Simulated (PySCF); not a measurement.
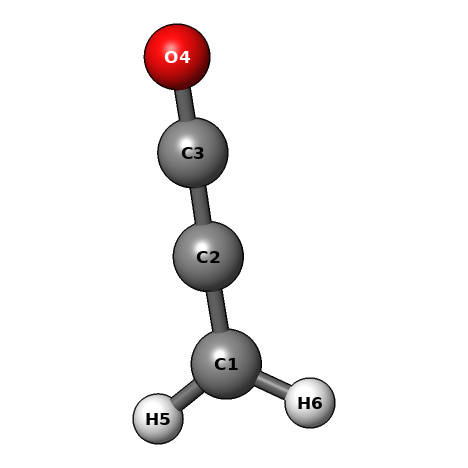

Every bond is drawn as one stick. The geometry was computed by an optimisation with GFN2-xTB. No frequency run is at hand to confirm it as a minimum. Method: PBE0/pcSseg-1 (PySCF 2.14.0).

Question. Which bond has the highest Mayer bond order?

Answer. C3–O4, 2.02, at a length of 1.172 Å.

List the Mayer bond orders of C1–C2, C1–H5, C2–C3, C3–O4 (one bond of each equivalent set).

```json
{"bond": "C1–C2", "Mayer order": "1.88", "length (Å)": "1.312"}
{"bond": "C1–H5", "Mayer order": "0.92", "length (Å)": "1.083"}
{"bond": "C2–C3", "Mayer order": "1.85", "length (Å)": "1.265"}
{"bond": "C3–O4", "Mayer order": "2.02", "length (Å)": "1.172"}
```

Cost: the PBE0/pcSseg-1 NMR shielding run behind this (6 atoms in its input) needed 3.4 s (wall time) on one thread (processor not recorded).
